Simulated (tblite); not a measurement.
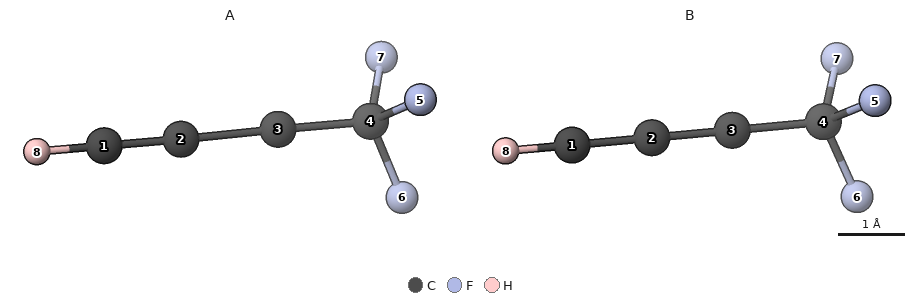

Two geometries of C$_{4}$HF$_{3}$ (multiplicity 3), drawn at one scale. One is the start of a relaxation, the other its converged end. The picture is a ball-and-stick view, seen at a tilt.

The calculation used GFN2-xTB geometry optimisation, gas phase in tblite. 

Q: Which one is relaxed?

A: Structure B is the relaxed one. The atom that moves furthest after the best rigid fit is C2 (0.17 Å). Largest moves by element: C 0.17 Å, H 0.14 Å, F 0.08 Å. Some distances before and after: C2–C3 1.534 → 1.267 Å, C1–C2 1.206 → 1.256 Å, C3–C4 1.452 → 1.436 Å, C1–H8 1.063 → 1.049 Å. Bond angles that change, for instance: C3–C4–F7 110.2° → 112.7°, F5–C4–F6 108.3° → 106.1°. The energy falls by 31.9 kcal/mol in 10 geometry steps.

The GFN2-xTB geometry optimisation behind this (8 atoms in its input) took 0.04 s (wall time) on one thread of Arm Neoverse V1, with a peak memory of 0.17 GiB. The host was shared, so the time is rough.
